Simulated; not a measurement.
# SnO₂: infrared lines

SnO₂, trigonal, space group P3̄m1 (No. 164); a = 3.181 Å and c = 4.452 Å. Zone-centre modes computed with LDA by linear response (a plane-wave cutoff of 1143 eV and 9 × 9 × 6 k-points). Each line is drawn with a width of 12 cm⁻¹, chosen for the plot; the lines are those of transverse modes, and the longitudinal ones of polar modes lie higher.

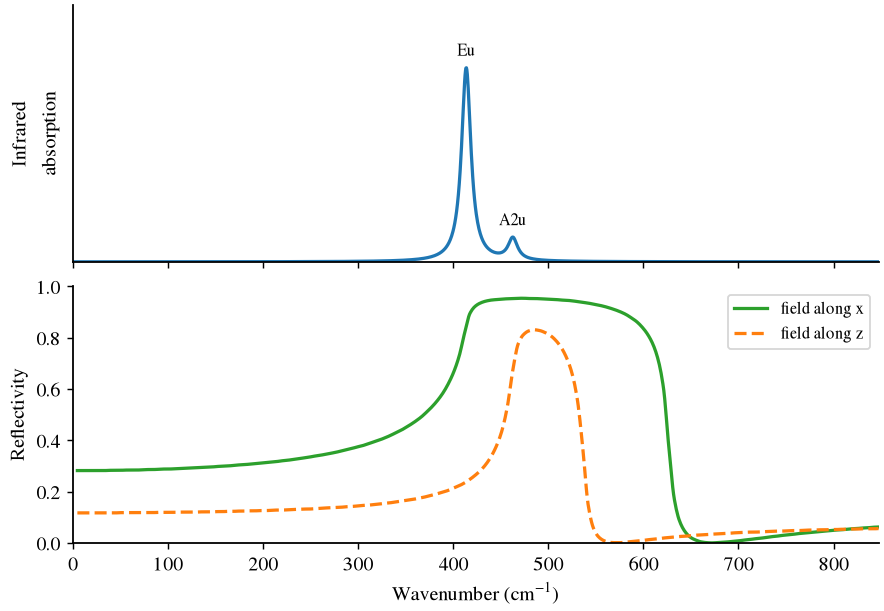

## Exercises

1. At which wavenumber is the strongest infrared line?
2. How many lines does the infrared spectrum show, counting those above 3 % of the strongest?

## Answers

1. 413.8 cm⁻¹.
2. Two, although there are 6 optical modes at the zone centre.

With the field along x more than 80 % of the light is reflected from about 410 to 605 cm⁻¹: the reststrahlen band. The reflectivity treats each mode as an oscillator whose damping is assumed to be 2 % of its frequency.

This is a hypothetical crystal: its structure was drawn up for calculations, not measured.

Measured cost: 87 s on 4 threads of Arm Neoverse V1, shared host (DFPT phonons, LDA, SnO2, 3 atoms, k-mesh 9×9×6, cutoff 1142.9 eV).
